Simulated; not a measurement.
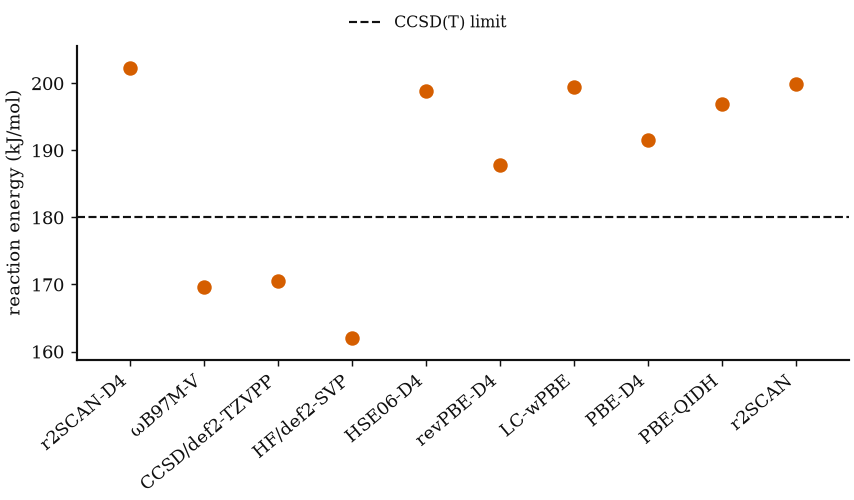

Electronic reaction energy of Si₂H₄O₂F₂ (O[Si](O)(F)[SiH2]F) → SiH₃O₂F (O[SiH](O)F) + SiHF (F[SiH]) [singlet] (SMILES in brackets) at several levels (functionals in def2-TZVPP unless a basis is named), isolated molecules at PBE0-D4 triple-zeta geometries, minima by their frequencies, no zero-point or thermal terms. The line is frozen-core CCSD(T) at the basis limit (MP2 extrapolated from triple and quadruple zeta, plus CCSD(T) less MP2 in a smaller set). PBE-QIDH holds a correlation term that converges slowly with the basis, so part of the distance to the limit is basis error. No dispersion term is added to LC-wPBE, PBE-QIDH and r2SCAN. The distance of CCSD/def2-TZVPP and HF/def2-SVP to the limit includes basis error. The limit lies 6.6 kJ/mol from CCSD(T)/def2-TZVPP, so the line itself is uncertain by a part of that.

Question: What do zero-point energy and temperature add?

Answer: Zero-point change −9.1 kJ/mol; at 298.15 K and 1 bar the CCSD(T) limit plus thermal terms gives an enthalpy of reaction of 172.1 and a free energy of 126.3 kJ/mol (harmonic PBE0-D4 modes, ideal gas).

Question: Which level comes closest to the line (CCSD(T) limit), and which misses most?

Answer: Closest revPBE-D4 (187.8 kJ/mol), against 180.1 kJ/mol; farthest r2SCAN-D4 (202.3 kJ/mol).

Caveats: one conformer of each flexible molecule.
